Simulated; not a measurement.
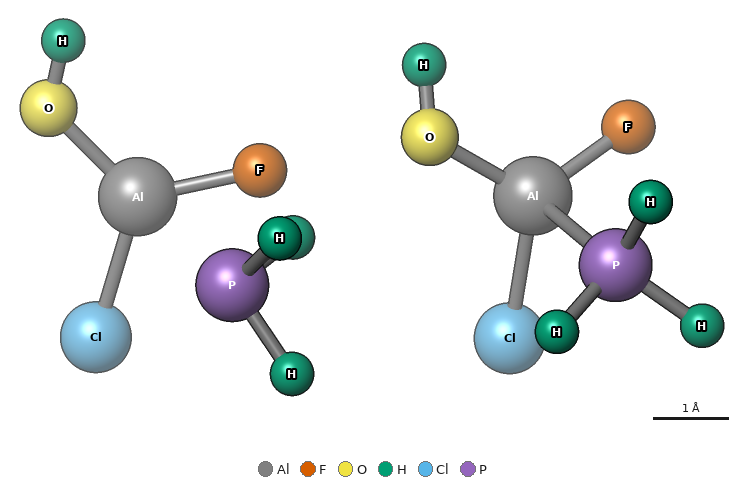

Two geometries of AlPH4OClF, drawn at one scale. One is the start of a relaxation, the other its converged end. The picture is a ball-and-stick view, seen from a free direction.

Computed with RKS BLYP/def2-SVP. Settings: no spin polarisation; force threshold 0.03 eV/Å; at most 50 steps.

Q: Which of the two is the end point?

A: The right one is the relaxed one. The run was meant to prepare an end point of a later path (reaction) calculation, from a guessed geometry; whether the relaxed structure still is that end point isn't judged here. The energy falls by 11.3 kcal/mol in 22 accepted moves (23 points after the start). Largest force component: 0.27 eV/Å at the start, 0.022 eV/Å at the end. The line search rejected the trial step at point 11 of the run, counted from 0. The atom that moves furthest after the best rigid fit is an H atom (1.55 Å). By element the largest moves are H 1.55 Å, O 0.80 Å, F 0.75 Å, P 0.69 Å, Cl 0.57 Å, Al 0.42 Å. Near-neighbour distances that change, for instance: Al–P 3.477 → 2.568 Å, Al–Cl 2.100 → 2.136 Å, Al–O 1.704 → 1.724 Å, H–P 1.438 → 1.427 Å. New bonds form, among them: Al–P (3.48 → 2.57 Å). Among the angles between lasting bonds that change: H–P–H 94.8° → 98.7°, Al–O–H 123.4° → 120.9°, O–Al–Cl 119.3° → 116.9°.

Cost: a run of the BLYP/def2-SVP relaxation behind this (9 atoms in its input) took 52 s (wall time) on 2 threads of Arm Neoverse V2, with a peak memory of 0.18 GiB. Launch command: `dft run input.yaml --threads 2 --pin off --max-ram 3072MiB --backend cpu --events-out ev --progress --plain --runs-dir out`. The host was shared, and the program was a development build.
